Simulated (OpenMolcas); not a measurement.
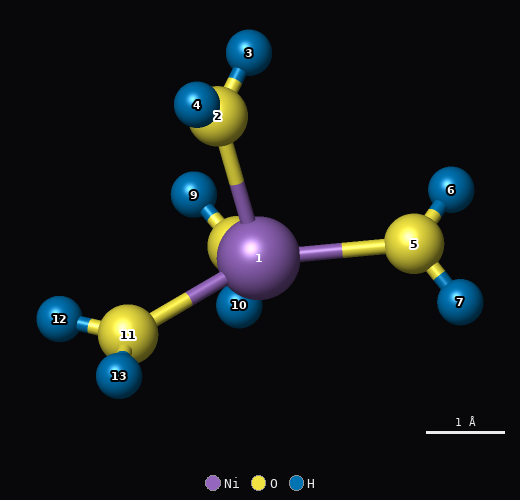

The structure as given in the input (ball-and-stick view, seen at a tilt; atoms are numbered from 1 in the order of the input). Sticks mark near contacts.

## Single-point calculation, with input and output: NiH8O4 (charge +2) (part 1 of 2)

- system: NiH8O4, charge +2, multiplicity 3
- method: NEVPT2/ANO-RCC-VDZP, DKH2 (OpenMolcas 26.06)

The geometry comes from this level: GFN2-xTB.

### What the program printed
```
--- Start Module: gateway ---

                                              &GATEWAY

                       available to each process: 1.9 GB of memory, 1 thread

++    Symmetry information:
      ---------------------

                    Character Table for C1

                             E
                    a        1  x, y, xy, Rz, z, xz, Ry, yz, Rx, I
--

++    Basis set information:
      ----------------------

      Basis set label: NI.ANO-RCC...5S4P2D1F.

      Electronic valence basis set:
      ------------------
      Associated Effective Charge  28.000000 au
      Associated Actual Charge     28.000000 au
      Nuclear Model: Point charge

      Shell  nPrim  nBasis  Cartesian Spherical Contaminant
         s      21       5        X
         p      15       4        X
         d      10       2                 X
         f       6       1                 X

      Basis set label: O.ANO-RCC...3S2P1D.

      Electronic valence basis set:
      ------------------
      Associated Effective Charge   8.000000 au
      Associated Actual Charge      8.000000 au
      Nuclear Model: Point charge

      Shell  nPrim  nBasis  Cartesian Spherical Contaminant
         s      14       3        X
         p       9       2        X
         d       4       1                 X

      Basis set label: H.ANO-RCC...2S1P.

      Electronic valence basis set:
      ------------------
      Associated Effective Charge   1.000000 au
      Associated Actual Charge      1.000000 au
      Nuclear Model: Point charge

      Shell  nPrim  nBasis  Cartesian Spherical Contaminant
         s       8       2        X
         p       4       1        X
--

++    Molecular structure info:
      -------------------------

                    ************************************************
                    **** Cartesian Coordinates / bohr, angstrom ****
                    ************************************************

     Center  Label                x              y              z                     x              y              z
        1      NI1              0.337089      -0.557507      -0.412811              0.178380      -0.295020      -0.218450
        2      O2               0.369612      -0.199064       3.404285              0.195590      -0.105340       1.801470
        3      O5               3.787351       0.840512      -1.268498              2.004180       0.444780      -0.671260
        4      O8              -1.655986       2.520422      -1.557115             -0.876310       1.333750      -0.823990
        5      O11             -2.373968      -3.236780      -0.678771             -1.256250      -1.712830      -0.359190
        6      H3               1.000799       1.278626       4.279757              0.529600       0.676620       2.264750
        7      H4               0.658626      -1.627375       4.511967              0.348530      -0.861170       2.387630
        8      H6               4.403194       2.489525      -0.761144              2.330070       1.317400      -0.402780
        9      H7               4.695497       0.382745      -2.788707              2.484750       0.202540      -1.475720
       10      H9              -2.797966       3.455137      -0.472639             -1.480620       1.828380      -0.250110
       11      H10             -2.249001       2.730522      -3.275179             -1.190120       1.444930      -1.733150
       12      H12             -4.104069      -3.047731      -0.111078             -2.171780      -1.612790      -0.058780
       13      H13             -2.071178      -5.029034      -0.870068             -1.096020      -2.661250      -0.460420

                    ***************************************
                    *    InterNuclear Distances / bohr    *
                    ***************************************

               1 NI1           2 O2            3 O5            4 O8            5 O11           6 H3
    1 NI1      0.000000
    2 O2       3.834026        0.000000
    3 O5       3.819812        5.881884        0.000000
    4 O8       3.841280        6.009504        5.703974        0.000000
    5 O11      3.820873        5.781548        7.411744        5.867909        0.000000
    6 H3       5.082528        1.829868        6.224142        6.532201        7.507659        0.000000
    7 H4       5.049895        1.830454        7.020909        7.706842        6.223389        2.935277
    8 H6       5.093030        6.391330        1.831915        6.111316        8.872840        6.201069
    9 H7       5.052195        7.576604        1.829020        6.813796        8.217672        8.025994
   10 H9       5.092491        6.198167        7.129941        1.831366        6.708503        6.461663
   11 H10      5.068742        7.749506        6.635997        1.829631        6.508889        8.351423
   12 H12      5.100603        6.362901        8.873138        6.252077        1.830646        8.003530
   13 H13      5.099351        6.896097        8.302571        7.592016        1.827690        8.703121

               7 H4            8 H6            9 H7           10 H9           11 H10          12 H12
    7 H4       0.000000
    8 H6       7.666574        0.000000
    9 H7       8.581185        2.938533        0.000000
   10 H9       7.913676        7.271338        8.423524        0.000000
   11 H10      9.385372        7.115487        7.346752        2.946296        0.000000
   12 H12      6.787726       10.171398        9.816834        6.642585        6.844050        0.000000
   13 H13      6.927438        9.922605        8.874481        8.524513        8.125693        2.938413

              13 H13
   13 H13      0.000000

                    *******************************************
                    *    InterNuclear Distances / angstrom    *
                    *******************************************

               1 NI1           2 O2            3 O5            4 O8            5 O11           6 H3
    1 NI1      0.000000
    2 O2       2.028879        0.000000
    3 O5       2.021358        3.112559        0.000000
    4 O8       2.032718        3.180093        3.018413        0.000000
    5 O11      2.021919        3.059463        3.922126        3.105164        0.000000
    6 H3       2.689558        0.968325        3.293674        3.456692        3.972882        0.000000
    7 H4       2.672289        0.968635        3.715305        4.078285        3.293276        1.553282
    8 H6       2.695115        3.382146        0.969408        3.233969        4.695305        3.281464
    9 H7       2.673506        4.009366        0.967876        3.605706        4.348605        4.247173
   10 H9       2.694830        3.279929        3.773002        0.969117        3.549987        3.419365
   11 H10      2.682263        4.100862        3.511618        0.968199        3.444356        4.419382
   12 H12      2.699123        3.367102        4.695462        3.308457        0.968736        4.235286
   13 H13      2.698461        3.649257        4.393531        4.017522        0.967172        4.605493

               7 H4            8 H6            9 H7           10 H9           11 H10          12 H12
    7 H4       0.000000
    8 H6       4.056976        0.000000
    9 H7       4.540968        1.555004        0.000000
   10 H9       4.187737        3.847826        4.457537        0.000000
   11 H10      4.966525        3.765353        3.887734        1.559113        0.000000
   12 H12      3.591910        5.382472        5.194845        3.515105        3.621715        0.000000
   13 H13      3.665843        5.250816        4.696173        4.510978        4.299931        1.554941

              13 H13
   13 H13      0.000000

                    **************************************
                    *    Valence Bond Angles / degree    *
                    **************************************
                          Atom centers                 Phi
                      6 H3       2 O2       7 H4       106.63
                      8 H6       3 O5       9 H7       106.77
                     10 H9       4 O8      11 H10      107.18
                     12 H12      5 O11     13 H13      106.88
                      2 O2       6 H3       7 H4        36.69
                      2 O2       7 H4       6 H3        36.68
                      3 O5       8 H6       9 H7        36.58
                      3 O5       9 H7       8 H6        36.65
                      4 O8      10 H9      11 H10       36.39
                      4 O8      11 H10     10 H9        36.43
                      5 O11     12 H12     13 H13       36.53
                      5 O11     13 H13     12 H12       36.60
--

            Nuclear Potential Energy            408.24359813 au

--- Stop Module: gateway /rc=_RC_ALL_IS_WELL_ ---
--- Module gateway spent 2 seconds ---

--- Start Module: seward ---

                                              &SEWARD

                       available to each process: 1.9 GB of memory, 1 thread

               SEWARD will generate:
                  Multipole Moment integrals up to order  2
                  Kinetic Energy integrals
                  Nuclear Attraction integrals (point charge)
                  One-Electron Hamiltonian integrals
                  Velocity integrals
                  Relativistic Douglas-Kroll-Hess integrals:
                    - Parametrization         : EXP
                    - DKH order of Hamiltonian: 2
                    - DKH order of Properties : 0
                         - multipole moment operators
                         - electric potential operators
                         - contact operators
                  Orbital angular momentum around (  0.1623  -0.2528  -0.1923 )
                  Velocity quadrupole around (  0.1623  -0.2528  -0.1923 )
                  Atomic mean-field integrals
                  RI decomposed two-electron repulsion integrals stored Cholesky style
                   - acCD auxiliary basis
                   - CD Threshold:   1.00E-04

                   Integrals are discarded if absolute value <: 1.00E-14
                   Integral cutoff threshold is set to       <: 1.00E-16

            Nuclear Potential Energy            408.24359813 au

      Basis set specifications :
      Symmetry species         a
      Basis functions          130

--- Stop Module: seward /rc=_RC_ALL_IS_WELL_ ---
--- Module seward spent 6 seconds ---

--- Start Module: rasscf ---

                                              &RASSCF

                       available to each process: 1.9 GB of memory, 1 thread

      Header of the ONEINT file:
      --------------------------

      OrdInt status: non-squared

      Cartesian coordinates in angstrom:
      -----------------------------------------------------
      No.  Label        X            Y            Z
      -----------------------------------------------------
       1   NI1        0.17838000  -0.29502000  -0.21845000
       2   O2         0.19559000  -0.10534000   1.80147000
       3   O5         2.00418000   0.44478000  -0.67126000
       4   O8        -0.87631000   1.33375000  -0.82399000
       5   O11       -1.25625000  -1.71283000  -0.35919000
       6   H3         0.52960000   0.67662000   2.26475000
       7   H4         0.34853000  -0.86117000   2.38763000
       8   H6         2.33007000   1.31740000  -0.40278000
       9   H7         2.48475000   0.20254000  -1.47572000
      10   H9        -1.48062000   1.82838000  -0.25011000
      11   H10       -1.19012000   1.44493000  -1.73315000
      12   H12       -2.17178000  -1.61279000  -0.05878000
      13   H13       -1.09602000  -2.66125000  -0.46042000
      -----------------------------------------------------
      Nuclear repulsion energy =  408.24359813

++    Wave function specifications:
      -----------------------------

      Number of closed shell electrons          58
      Number of electrons in active shells       8
      Max number of holes in RAS1 space          0
      Max nr of electrons in RAS3 space          0
      Number of inactive orbitals               29
      Number of active orbitals                  5
      Number of secondary orbitals              96
      Spin quantum number                      1.0
      State symmetry                             1
--

++    Orbital specifications:
      -----------------------

      Symmetry species                           1
                                                 a
      Frozen orbitals                            0
      Inactive orbitals                         29
      Active orbitals                            5
      RAS1 orbitals                              0
      RAS2 orbitals                              5
      RAS3 orbitals                              0
      Secondary orbitals                        96
      Deleted orbitals                           0
      Number of basis functions                130
--

++    CI expansion specifications:
      ----------------------------

      Number of CSFs                            10
      Number of determinants                    10
      Number of root(s) required                 1
      Root chosen for geometry opt.              1
      CI root used                               1

      highest root included in the CI            1
      max. size of the explicit Hamiltonian     10
--

++    Optimization specifications:
      ----------------------------

      RASSCF algorithm: LK RI/DF
      Maximum number of macro iterations       200
      Maximum number of SX iterations          100
      Threshold for RASSCF energy            1.000E-08
      Threshold for max MO rotation          1.000E-01
      Threshold for max BLB element          1.000E-04
      Level shift parameter                  5.000E-01
      Make Quasi-Newton update
--

      The MO-coefficients are taken from the file:
      step2.RasOrb
      Title: RASSCF average (pseudo-natural) orbitals

      Total molecular charge    2.00

      ************************************************************************************************************************
      *                                            Wave function control section                                             *
      ************************************************************************************************************************

                                         RASSCF iterations: Energy and convergence statistics
                                         ----------------------------------------------------
```

The OpenMolcas run behind this (13 atoms in its input) took 23 s on one thread of Arm Neoverse V2. Command: `pymolcas step10.input > step10.log`. The host was shared with other jobs.
